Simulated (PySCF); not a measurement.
C$_{5}$H$_{8}$Cl$_{2}$Si (SMILES ClC(Cl)C=C1C[SiH2]C1)

```xyz
16

Cl   -3.2966   -1.5489    0.5189
C    -2.3687   -0.1891   -0.1869
Cl   -3.4711    1.2075   -0.3745
C    -1.2226    0.1651    0.6785
C     0.0411    0.0915    0.2853
C     0.6091   -0.3373   -1.0446
Si    2.3875    0.0133   -0.4128
C     1.2703    0.4359    1.0878
H    -2.0687   -0.4960   -1.1889
H    -1.4728    0.4963    1.6765
H     0.3703   -1.3722   -1.2857
H     0.2502    0.2761   -1.8697
H     3.2578   -1.1492   -0.2563
H     3.0675    1.1407   -1.0455
H     1.3738   -0.1926    1.9712
H     1.2653    1.4679    1.4353
```

Geometry: GFN2-xTB.

Level of theory: PBE0/pcSseg-1, SCF density, gas phase, non-relativistic (PySCF 2.14.0).

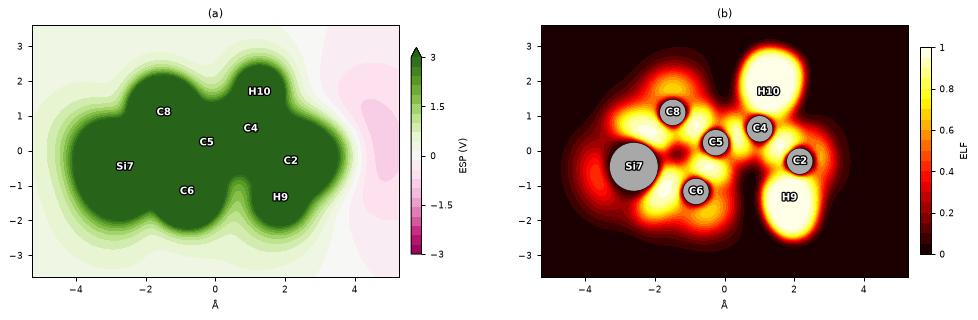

Figure 1. (a) electrostatic potential; (b) ELF on the plane of atoms C2, C4 and H10. Grey discs cover the atomic cores in the ELF map.

**What do the fields say about this system?**

The plane passes through C, Si and H nuclei.
C–C (1.33 Å): the ELF peaks at about 0.95 between the atoms (a multiple bond).
C–Si (1.92 Å): the ELF peaks at about 0.95 between the atoms: a shared electron pair.
C–H (1.08 Å): the ELF climbs to about 1 towards the hydrogen, as it does in any bond to H: a covalent bond by its length.
C–C (1.48 Å): the ELF peaks at about 0.95 between the atoms, as expected for localised, covalent bonding.
In this plane, outside the dense part of the molecule, the potential is most negative (−0.8 V) near Cl3, which lies off the plane.

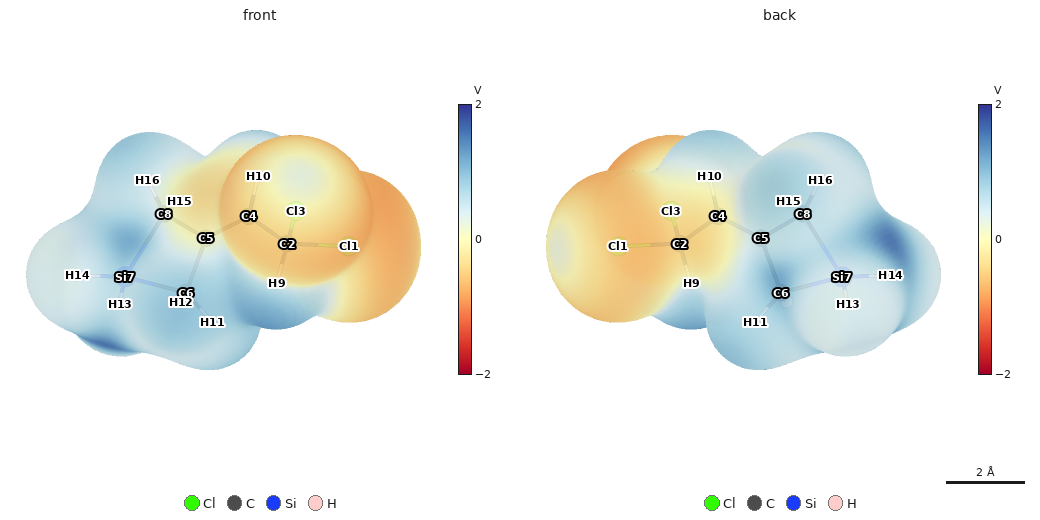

Figure 2. The molecular electrostatic potential painted on the density surface at 0.002 e/bohr³, seen from the front and from behind; red is negative and blue positive.

**Which sites attract a positive test charge, and which a negative one?**

A positive charge is drawn to the negative regions and a negative charge to the positive ones. The most negative region (about −0.8 V) lies over Cl1 and Cl3, the most positive (about +1.6 V) over Si7. Cl1 shows a σ-hole: about +0.2 V at the tip opposite its bond, against about −0.6 V on its flanks. Cl3 shows a σ-hole: about +0.3 V at the tip opposite its bond, against about −0.6 V on its flanks.

**What dipole moment does the calculation give?**

Its dipole moment is 3.45 D.

Cost: the PBE0/pcSseg-1 NMR shielding run behind this (16 atoms in its input) needed 74 s (wall time) on one thread of Arm Neoverse N1, with a peak memory of 0.87 GiB. The host was shared with other jobs, which can slow a run.
